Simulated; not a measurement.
# Quasi-harmonic thermodynamics of TePb (Fm-3m)

How much does TePb expand with temperature?

Method: DFT LDA, scalar-relativistic, plane waves, PAW, in the first sound run; inputs show where later runs differ.

## 1. Starting point

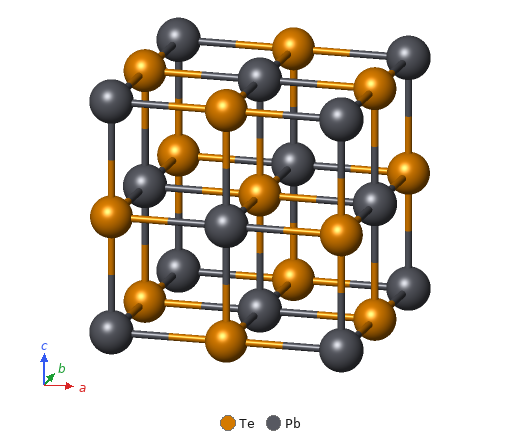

The cell as given, slightly off an axis (tellurium orange, lead dark grey). This picture shows the conventional cell, with its axes. Some periodic images of atoms are drawn too.

## 2. Probe on a coarse mesh

A cheap single point shows whether the cell is a metal or an insulator and how far it is from rest; that sets the k-mesh and the occupations of what follows.

File input.yaml:

```yaml
crystal:
  lattice:
    - [0.0, 3.231, 3.231]
    - [3.231, 0.0, 3.231]
    - [3.231, 3.231, 0.0]
  atoms:
    - { symbol: Te, position: [0.5, 0.5, 0.5] }
    - { symbol: Pb, position: [0.0, 0.0, 0.0] }
kpoints:
  mp_grid: { grid: [6, 6, 6] }
hamiltonian:
  xc: lda
scf:
  occupations: { method: gaussian, width: 0.1 }
  lower_state_search: "off"
output:
  forces: true
  stress: true
  eigenvalues: true
```

Run with:

```sh
$ dft run input.yaml --threads 8 --pin off --max-ram 16384MiB --backend cpu --events-out ev --progress --plain --runs-dir out
```

Numbers of over 12 decimals in the logs are rounded to 6 here.

Output:

```text
Engine: dft, aarch64-unknown-linux-gnu
Pseudopotentials: kind: paw
Pseudopotential: Te, paw, valence charge 16, recommended cutoff 420 eV (normal), Te.paw
Pseudopotential: Pb, paw, valence charge 14, recommended cutoff 420 eV (normal), Pb.paw
Functional definition: SPW92
  exchange = slater_x
  correlation = pw_c
Crystal: 2 atoms, lattice volume = 67.459 Å³
Basis set: ecut = 420 eV, 1363 PW (Γ)
Bands: 19, of which v1, the nominal top of the filled ones, is band 15 counted from 1 (14 counted from 0)
Symmetry: 48 space group operations
Space group: Fm-3m (ITA 225), of the structure as read, at distance tolerance 4.1e-5 Å
k-points: 16 of 216
Non-local potential: Te, projectors of the file, l = 0: 2, l = 1: 2, l = 2: 2, l = 3: 2
Non-local potential: Pb, projectors of the file, l = 0: 2, l = 1: 2, l = 2: 2, l = 3: 2
PAW form: soft (Blöchl's): semilocal exchange-correlation on the pseudo side does not see the compensation charge
PAW frozen core: Te, regenerated for the run's functional, and the local potential with it (the file was generated under x = pbe(κ = 0.804, μ = 0.219515), c = pbe(β = 0.066725))
PAW frozen core: Pb, regenerated for the run's functional, and the local potential with it (the file was generated under x = pbe(κ = 0.804, μ = 0.219515), c = pbe(β = 0.066725))
PAW one-centre angular grid: Te, 590 points (default); XC on 64 Gauss nodes
PAW one-centre angular grid: Pb, 590 points (default); XC on 64 Gauss nodes
Initial density: superposition of atomic densities (neutral atoms: chi_scale 0, normalization atom), corrected by the library's trained network
Initial wavefunctions: pseudopotential atomic-orbital guess
Functional: x = slater, c = lda
SCF iter   1: F=—  HF=-18430.260848 eV  |F-HF|=—  |Δ(HF+E_count)|=         —  Δρ=4.29e-3  dr2=7.12e-3  ethr=1.77e-3  ⟨swp⟩=6.4  Hψ=1555  notcnv=0
preconditioner: auto → none  [insulator: Δε(μ)=0.638 eV  Ē_g=14.622 eV  σ=0.100 eV  W_gap=1.00  n_scr=14 (ndim 8)  ℏωp=20.2 eV  f_vac=0.014  D(μ)=0.00/eV (n_scr^D=0)  ε∞_Penn≈2.9]
SCF iter   2: F=—  HF=-18430.256445 eV  |F-HF|=—  |Δ(HF+E_count)|=   4.40e-3  Δρ=1.80e-3  dr2=1.05e-3  ethr=2.37e-5  ⟨swp⟩=2.4  Hψ=653  notcnv=0
SCF iter   3: F=—  HF=-18430.256299 eV  |F-HF|=—  |Δ(HF+E_count)|=   1.46e-4  Δρ=4.61e-4  dr2=2.89e-4  ethr=3.51e-6  ⟨swp⟩=2.0  Hψ=459  notcnv=0
SCF iter   4: F=—  HF=-18430.256212 eV  |F-HF|=—  |Δ(HF+E_count)|=   8.72e-5  Δρ=1.47e-4  dr2=9.35e-6  ethr=9.63e-7  ⟨swp⟩=2.6  Hψ=438  notcnv=0
SCF iter   5: F=—  HF=-18430.256212 eV  |F-HF|=—  |Δ(HF+E_count)|=   2.75e-7  Δρ=2.70e-5  dr2=5.26e-7  ethr=3.12e-8  ⟨swp⟩=2.2  Hψ=538  notcnv=0
SCF iter   6: F=-18430.256212 eV  HF=-18430.256212 eV  |F-HF|=2.89e-9  |Δ(HF+E_count)|=   2.63e-7  Δρ=5.64e-6  dr2=1.40e-8  ethr=3.33e-10  ⟨swp⟩=6.8  Hψ=1569  notcnv=0
SCF 1 converged in 6 iterations: F = -18430.256212 eV  dr2 = 1.40e-8
  greatest PAW one-centre occupation: 0.999 electrons in one spin orbital (limit 2), on the Te atom at site 0 (counted from 0), in its partial waves of l = 2
SCF converged after 6 iterations
Free energy (F): -18430.256212 eV
Harris-Foulkes:  -18430.256212 eV  (|F-HF|=2.89e-9)
Internal energy: -18430.256212 eV  (E = F + TS)
E sigma→0 (E₀):  -18430.256212 eV
Entropy (-TS):   -0.000000 eV (-0.000 meV/atom)
Fermi energy:    8.665903 eV
--- Per-component energies (eV) ---
  E_band       = -325.089002
  E_kinetic    = 469.893347
  E_local      = -2396.483395  (includes V_loc(G=0)·N_el)
  E_nonlocal   = 49.370919
  E_hartree    = 1253.895268
  E_xc         = -343.347817
  E_vxc        = -238.748462  (∫ρ·V_xc dr)
  E_paw        = -14611.266155  (= ΣΔE_a)
  E_vpaw       = -716.911448  (= ΣTr[D̂ρ^β])
  E_aug_tail   = -0.000162  (compensation charges beyond the density's cutoff)
  E_ewald      = -2852.919164
  E_core_change = 0.600948  (= ΣΔE_core)
  E_smearing   = -0.000000  (= −TS)
  E_closure    = -0.000000  (closes the sum)
  Σ components = -18430.256212   (vs F -18430.256212, Δ=0.00e0)
--- Forces (eV/Å), atoms counted from 1 ---
  atom   1  Te     0.00000000     0.00000000     0.00000000
  atom   2  Pb    -0.00000000     0.00000000    -0.00000000
  max |Σ_I F_I| component: 2.67e-29 eV/Å
--- Stress (GPa, compression-positive) ---
       -1.704086       0.000000      -0.000000
       -0.000000      -1.704086      -0.000000
        0.000000       0.000000      -1.704086
  P = ⅓ Tr σ = -1.7041 GPa (-17.041 kbar)
--- Band table (eV; the first three rows and the last of 16) ---
  k-point 0: bands = [... 11 lower, 2.6170, 7.0241, 7.0241, 7.0241, 12.3500, 12.3500, 12.3500, 14.2035]
  k-point 1: bands = [... 11 lower, 1.9134, 7.0979, 7.0979, 7.3922, 11.1759, 11.4400, 11.4400, 14.0058]
  k-point 2: bands = [... 11 lower, 0.5461, 7.3190, 7.3190, 7.9499, 9.7353, 10.1597, 10.1597, 14.9261]
  k-point 15: bands = [... 11 lower, 0.4422, 4.1931, 5.0167, 7.1012, 11.0900, 12.6732, 14.2728, 14.3140]
```

It took 0.45 s on 8 threads of Arm Neoverse V1, shared host; peak memory 0.36 GiB.

Numbers from this step:

```yaml
pressure: -1.704 GPa
volume_per_atom: 33.73 Å³/atom
gap_on_the_k_mesh: 0.6505 eV
```

The start is under -1.7 GPa at this level and looks like an insulator or semiconductor on this mesh.

## 3. Finding the static equilibrium

The vibrations must be taken about the equilibrium of this functional, not about the starting cell, so the structure is relaxed.

input.yaml, the sections that differ from step 2:

```yaml
kpoints:
  mp_grid: { grid: [8, 8, 8] }
scf:
  occupations: { method: gaussian, width: 0.02 }
  lower_state_search: "off"
relax:
  adjacent_minimum: "off"
  f_tol: 0.005
  max_steps: 80
  cell: { stress_tol: 0.05 }
# crystal, hamiltonian, output: as in step 2
```

Output:

```text
[...]
Crystal: 2 atoms, lattice volume = 67.459 Å³
Basis set: ecut = 420 eV, 1363 PW (Γ)
Bands: 19, of which v1, the nominal top of the filled ones, is band 15 counted from 1 (14 counted from 0)
Symmetry: 48 space group operations
[...]
k-points: 29 of 512
[...]
SCF iter   1: F=—  HF=-18430.259918 eV  |F-HF|=—  |Δ(HF+E_count)|=         —  Δρ=4.28e-3  dr2=7.18e-3  ethr=1.77e-3  ⟨swp⟩=6.8  Hψ=2900  notcnv=0
[...]
SCF iter   6: F=-18430.255074 eV  HF=-18430.255074 eV  |F-HF|=1.47e-9  |Δ(HF+E_count)|=   4.34e-7  Δρ=5.73e-6  dr2=1.60e-8  ethr=3.33e-10  ⟨swp⟩=7.1  Hψ=2900  notcnv=0
SCF 1 converged in 6 iterations: F = -18430.255074 eV  dr2 = 1.60e-8
[...]
relax step   1: F+E_penalty+E_count = -18430.25507392 eV  Δ(F+E_penalty+E_count) = +0.000e0 eV  max|allowed force component| = 1.788e-29 eV/Å  Δτ_max = 0.0000 Å  P = -1.708 GPa  Ω = 67.459 Å³  (6 SCF iters, dr2 threshold 1.00e-7 eV, accepted)
Crystal: 2 atoms, lattice volume = 64.072 Å³
Basis set: ecut = 420 eV, 1243 PW (Γ)
[...]
iter 1 solved again at ethr=2.36e-6 eV; its pass at ethr=3.10e-3 eV (dr2=7.09e-4 eV) is discarded
[...]
SCF iter   6: F=-18430.267776 eV  HF=-18430.267776 eV  |F-HF|=7.28e-12  |Δ(HF+E_count)|=  4.22e-10  Δρ=1.90e-7  dr2=1.65e-11  ethr=7.51e-12  ⟨swp⟩=1.8  Hψ=1706  notcnv=0
SCF 2 converged in 6 iterations: F = -18430.267776 eV  dr2 = 1.65e-11
relax step   2: F+E_penalty+E_count = -18430.26777615 eV  Δ(F+E_penalty+E_count) = -1.270e-2 eV  max|allowed force component| = 1.400e-29 eV/Å  Δτ_max = 0.0000 Å  P = +0.677 GPa  Ω = 64.072 Å³  energy of the carried Pulay correction = +5.766e-4 eV  (6 SCF iters, dr2 threshold 2.00e-7 eV, accepted)
Crystal: 2 atoms, lattice volume = 64.998 Å³
[...]
SCF iter   3: F=-18430.269409 eV  HF=-18430.269409 eV  |F-HF|=2.29e-8  |Δ(HF+E_count)|=   9.22e-7  Δρ=1.46e-5  dr2=7.79e-8  ethr=6.67e-10  ⟨swp⟩=4.8  Hψ=2767  notcnv=0
SCF 3 converged in 3 iterations: F = -18430.269409 eV  dr2 = 7.79e-8
relax step   3: F+E_penalty+E_count = -18430.26940921 eV  Δ(F+E_penalty+E_count) = -1.633e-3 eV  max|allowed force component| = 6.311e-29 eV/Å  Δτ_max = 0.0000 Å  P = -0.045 GPa  Ω = 64.998 Å³  energy of the carried Pulay correction = +4.140e-4 eV  (3 SCF iters, dr2 threshold 2.00e-7 eV, accepted)
[...]
SCF iter   6: F=-18430.269012 eV  HF=-18430.269012 eV  |F-HF|=3.64e-12  |Δ(HF+E_count)|=  3.64e-12  Δρ=9.24e-9  dr2=2.73e-14  ethr=1.00e-12  ⟨swp⟩=5.0  Hψ=2443  notcnv=0
SCF 4 converged in 6 iterations: F = -18430.269012 eV  dr2 = 2.73e-14
relax step   4: F+E_penalty+E_count = -18430.26901199 eV  Δ(F+E_penalty+E_count) = +3.972e-4 eV  max|allowed force component| = 6.153e-29 eV/Å  Δτ_max = 0.0000 Å  P = -0.048 GPa  Ω = 64.998 Å³  stress off target by 4.83e-2 GPa  SCF on the basis re-selected at this cell (its energy is not comparable with the rows above)  (6 SCF iters)
basis re-selected at this cell: Δ(F+E_penalty+E_count) = +3.972e-4 eV, ΔP = -0.003 GPa vs the last step (what re-selecting the basis moved, of the pressure what is left beyond the Pulay correction that the steps carried, after the strain that the cell walked since its last selection, with what the two solves' SCF thresholds leave and, on support functions, any second-order correction that the steps lacked; it is no m [...]
SCF converged after 6 iterations
Free energy (F): -18430.269012 eV
[...]
Internal energy: -18430.269012 eV  (E = F + TS)
E sigma→0 (E₀):  -18430.269012 eV
Fermi energy:    9.240290 eV
[...]
--- Stress (GPa, compression-positive) ---
       -0.048273      -0.000000      -0.000000
       -0.000000      -0.048273       0.000000
       -0.000000      -0.000000      -0.048273
  P = ⅓ Tr σ = -0.0483 GPa (-0.483 kbar)
--- Band table (eV; the first three rows and the last of 29) ---
  k-point 0: bands = [... 11 lower, 3.3158, 7.4838, 7.4838, 7.4838, 12.9954, 12.9954, 12.9954, 14.7262]
  k-point 1: bands = [... 11 lower, 2.8382, 7.5269, 7.5269, 7.7565, 12.1946, 12.3838, 12.3838, 14.5104]
  k-point 2: bands = [... 11 lower, 1.7848, 7.6612, 7.6612, 8.2417, 10.9841, 11.3225, 11.3225, 14.8211]
  k-point 28: bands = [... 11 lower, 0.7504, 4.9109, 4.9109, 8.5622, 10.5154, 14.1512, 14.1512, 15.8469]
--- Relaxed structure (3 steps of the walk, 3 accepted, 1 SCFs on fresh bases) ---
  F+E_penalty+E_count = -18430.26901199 eV   max|allowed force component| = 6.153e-29 eV/Å   (the final SCF, on the basis selected at the relaxed cell)
  cell:  # Å, volume = 64.9980 Å³
    - [0, 3.191220, 3.191220]
    - [3.191220, 0.0, 3.191220]
    - [3.191220, 3.191220, 0]
  atoms:
    - { symbol: Te, position: [0.500000, 0.500000, 0.500000] }
    - { symbol: Pb, position: [0, 0, 0] }
```

Run time: 2 s. Hardware: 8 threads; peak memory 0.42 GiB.

The steps of the relaxation:

| step | energy less that of the first step (eV) | largest force component (eV/Å) | pressure (GPa) | volume (Å³) |
| --- | --- | --- | --- | --- |
| 1 | 0.0000 | 0.0000 | -1.71 | 67.46 |
| 2 | -0.0127 | 0.0000 | 0.68 | 64.07 |
| 3 | -0.0143 | 0.0000 | -0.05 | 65.00 |
| 4* | -0.0139 | 0.0000 | -0.05 | 65.00 |

Relaxation steps marked * repeat the geometry before them on a plane-wave basis chosen anew for their cell, so energy and pressure can jump there.

The run keeps the 48 symmetry operations that it works with, so distortions that break them were not tested.

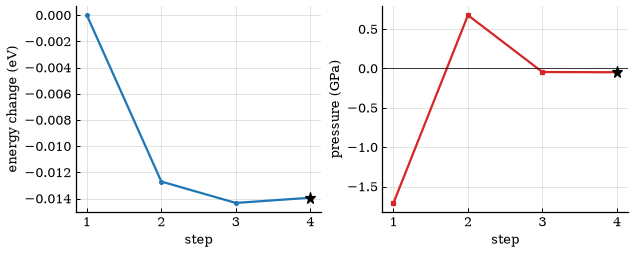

Energy and pressure along the relaxation. Stars mark steps on a basis chosen anew.

| conventional cell, symmetrised | before | after | change |
| --- | --- | --- | --- |
| a (Å) | 6.462 | 6.382 | -1.2 % |
| b (Å) | 6.462 | 6.382 | -1.2 % |
| c (Å) | 6.462 | 6.382 | -1.2 % |
| volume (Å³/atom) | 33.73 | 32.50 | -3.6 % |

The relaxed structure:

```cif
data_structure
_symmetry_space_group_name_H-M 'P 1'
_symmetry_Int_Tables_number 1
_cell_length_a 4.5131
_cell_length_b 4.5131
_cell_length_c 4.5131
_cell_angle_alpha 60.000
_cell_angle_beta 60.000
_cell_angle_gamma 60.000
_cell_volume 65.00
loop_
_atom_site_label
_atom_site_type_symbol
_atom_site_fract_x
_atom_site_fract_y
_atom_site_fract_z
_atom_site_occupancy
Te1 Te 0.50000 0.50000 0.50000 1
Pb2 Pb 0.00000 0.00000 0.00000 1
```

Numbers from this step:

- pressure: -0.04827 GPa
- gap on the k-mesh: 0.5721 eV
- volume per atom: 32.50 Å³/atom

The relaxation ends with a pressure of -0.05 GPa.

## 4. A second relaxation

The relaxation is run once more from where the first one ended, as the script does after a large change of volume or of the gap, with mesh and occupations reviewed.

input.yaml, the sections that differ from step 3:

```yaml
crystal:
  lattice:
    - [0.0, 3.1912201824, 3.1912201824]
    - [3.1912201824, 0.0, 3.1912201824]
    - [3.1912201824, 3.1912201824, 0.0]
  atoms:
    - { symbol: Te, position: [0.5, 0.5, 0.5] }
    - { symbol: Pb, position: [0.0, 0.0, 0.0] }
kpoints:
  mp_grid: { grid: [10, 10, 10] }
output:
  forces: true
  stress: true
  eigenvalues: true
  write_density: true
  write_potential: true
  elf: true
  volumetric_format: npy
# hamiltonian, scf, relax: as in step 3
```

Output:

```text
[...]
Crystal: 2 atoms, lattice volume = 64.998 Å³
Basis set: ecut = 420 eV, 1243 PW (Γ)
Bands: 19, of which v1, the nominal top of the filled ones, is band 15 counted from 1 (14 counted from 0)
Symmetry: 48 space group operations
[...]
k-points: 47 of 1000
[...]
SCF iter   1: F=—  HF=-18430.273861 eV  |F-HF|=—  |Δ(HF+E_count)|=         —  Δρ=4.38e-3  dr2=6.66e-3  ethr=1.77e-3  ⟨swp⟩=6.7  Hψ=4737  notcnv=0
[...]
SCF iter   6: F=-18430.269301 eV  HF=-18430.269301 eV  |F-HF|=1.27e-9  |Δ(HF+E_count)|=   3.25e-7  Δρ=5.68e-6  dr2=1.52e-8  ethr=3.33e-10  ⟨swp⟩=10.8  Hψ=7126  notcnv=0
SCF 1 converged in 6 iterations: F = -18430.269301 eV  dr2 = 1.52e-8
[...]
relax step   1: F+E_penalty+E_count = -18430.26930078 eV  Δ(F+E_penalty+E_count) = +0.000e0 eV  max|allowed force component| = 2.242e-29 eV/Å  Δτ_max = 0.0000 Å  P = -0.059 GPa  Ω = 64.998 Å³  (6 SCF iters, dr2 threshold 1.00e-7 eV, accepted)
Crystal: 2 atoms, lattice volume = 64.885 Å³
[...]
SCF iter   6: F=-18430.269332 eV  HF=-18430.269332 eV  |F-HF|=0.00e0  |Δ(HF+E_count)|=    0.00e0  Δρ=1.34e-8  dr2=8.72e-14  ethr=1.00e-12  ⟨swp⟩=4.8  Hψ=3942  notcnv=0
SCF 2 converged in 6 iterations: F = -18430.269332 eV  dr2 = 8.72e-14
relax step   2: F+E_penalty+E_count = -18430.26933183 eV  Δ(F+E_penalty+E_count) = -3.105e-5 eV  max|allowed force component| = 1.525e-29 eV/Å  Δτ_max = 0.0000 Å  P = +0.026 GPa  Ω = 64.885 Å³  energy of the carried Pulay correction = +1.925e-5 eV  (6 SCF iters, accepted)
[...]
SCF iter   1: F=—  HF=-18430.269310 eV  |F-HF|=—  |Δ(HF+E_count)|=         —  Δρ=2.18e-6  dr2=5.91e-10  ethr=2.41e-7  ⟨swp⟩=3.6  Hψ=7197  notcnv=0
eigensolver tolerance schedule: the retry pair's looser diagonalisation over-reported the residual by 122167.00 of it (diagonalisation noise at an unbounded share of the residual, at the tolerance the schedule requests for it); recorded, not acted on — ethr = c·dr2/N_el stays at c = 1.0e-1
SCF iter   2: F=—  HF=-18430.269311 eV  |F-HF|=—  |Δ(HF+E_count)|=   1.32e-6  Δρ=1.29e-6  dr2=2.80e-10  ethr=1.97e-12  ⟨swp⟩=4.3  Hψ=2568  notcnv=0
[...]
SCF iter   8: F=-18430.269311 eV  HF=-18430.269311 eV  |F-HF|=3.64e-12  |Δ(HF+E_count)|=    0.00e0  Δρ=4.66e-10  dr2=1.07e-16  ethr=1.00e-12  ⟨swp⟩=3.0  Hψ=2605  notcnv=0
SCF 3 converged in 8 iterations: F = -18430.269311 eV  dr2 = 1.07e-16
relax step   3: F+E_penalty+E_count = -18430.26931128 eV  Δ(F+E_penalty+E_count) = +2.055e-5 eV  max|allowed force component| = 1.571e-29 eV/Å  Δτ_max = 0.0000 Å  P = +0.026 GPa  Ω = 64.885 Å³  stress off target by 2.59e-2 GPa  SCF on the basis re-selected at this cell (its energy is not comparable with the rows above)  (8 SCF iters)
[...]
SCF converged after 8 iterations
Free energy (F): -18430.269311 eV
[...]
Internal energy: -18430.269311 eV  (E = F + TS)
E sigma→0 (E₀):  -18430.269311 eV
Fermi energy:    9.267859 eV
[...]
--- Stress (GPa, compression-positive) ---
        0.025857      -0.000000      -0.000000
       -0.000000       0.025857      -0.000000
       -0.000000      -0.000000       0.025857
  P = ⅓ Tr σ = 0.0259 GPa (0.259 kbar)
--- Band table (eV; the first three rows and the last of 47) ---
  k-point 0: bands = [... 11 lower, 3.3496, 7.5055, 7.5055, 7.5055, 13.0265, 13.0265, 13.0265, 14.7512]
  k-point 1: bands = [... 11 lower, 3.0311, 7.5330, 7.5330, 7.6919, 12.4632, 12.6060, 12.6060, 14.5663]
  k-point 2: bands = [... 11 lower, 2.2657, 7.6184, 7.6184, 8.0760, 11.4803, 11.7739, 11.7739, 14.6193]
  k-point 46: bands = [... 11 lower, 0.8385, 4.6749, 5.2043, 8.1324, 11.0814, 13.5924, 14.7176, 15.3545]
--- Relaxed structure (2 steps of the walk, 2 accepted, 1 SCFs on fresh bases) ---
[...]
cell:  # Å, volume = 64.8846 Å³
    - [0.0, 3.189363, 3.189363]
    - [3.189363, 0, 3.189363]
    - [3.189363, 3.189363, 0]
  atoms:
    - { symbol: Te, position: [0.5, 0.5, 0.5] }
    - { symbol: Pb, position: [0, 0, 0] }
```

Run time: 2.2 s. Hardware: 8 threads; peak memory 0.45 GiB; 14 s of CPU time.

Little changed from the start: no atom moved by 0.005 Å and no cell edge by 0.1 %.

This step gave:

```
pressure          : 0.02586 GPa
gap on the k-mesh : 0.5684 eV
volume per atom   : 32.44 Å³/atom
```

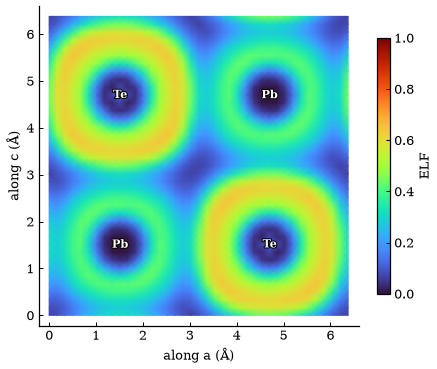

ELF in the ac plane of the conventional cell at fractional y = 0.000, with atoms of Te and Pb within 0.2 Å of it. It is the smooth field of the valence electrons, not physical close to the nuclei. The map starts off the cell's origin, so that atoms lie inside it.

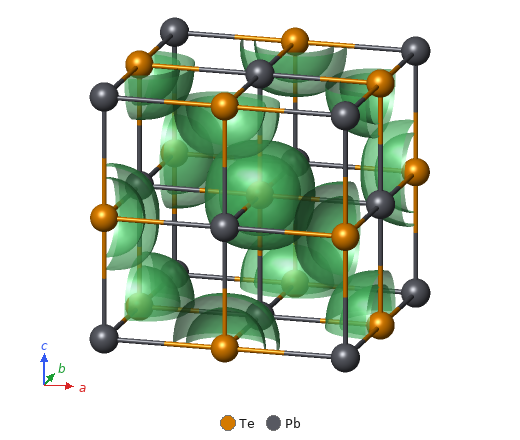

Surface of ELF = 0.57.

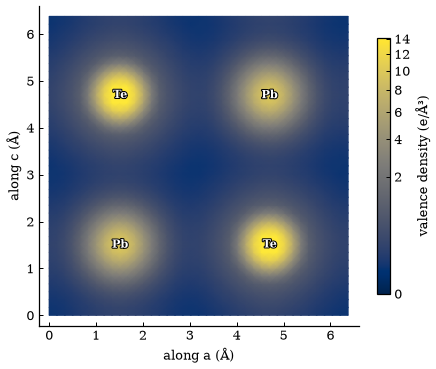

Valence density in the ac plane of the conventional cell at fractional y = 0.000, with atoms of Te and Pb within 0.2 Å of it. It is the smooth field of the valence electrons, not physical close to the nuclei. The map starts off the cell's origin, so that atoms lie inside it. The colour scale is stretched toward low values.

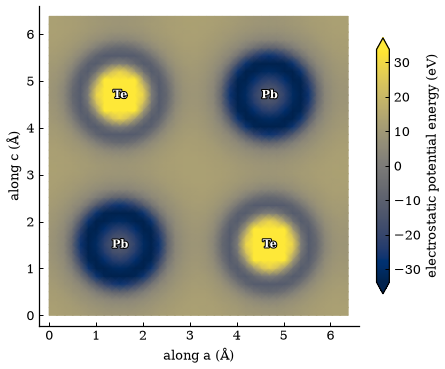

Electrostatic potential energy in the ac plane of the conventional cell at fractional y = 0.000, with atoms of Te and Pb within 0.2 Å of it. With pseudopotentials it is smooth inside the atoms' cores, unlike the true potential. The map starts off the cell's origin, so that atoms lie inside it.

(Continued in part 2 of 4.)

[Logs are printed without paths, hosts, clocks, repeated set-up lines and the standing remarks that a program may print on its own settings, such as how far it seeks lower states.]

[Hosts, paths, dates, database ids (printed as entryN), source tags and the programs' standing remarks are cut or masked in the printed files.]

[A step with changed settings may run another functional than the one named; its input shows which.]
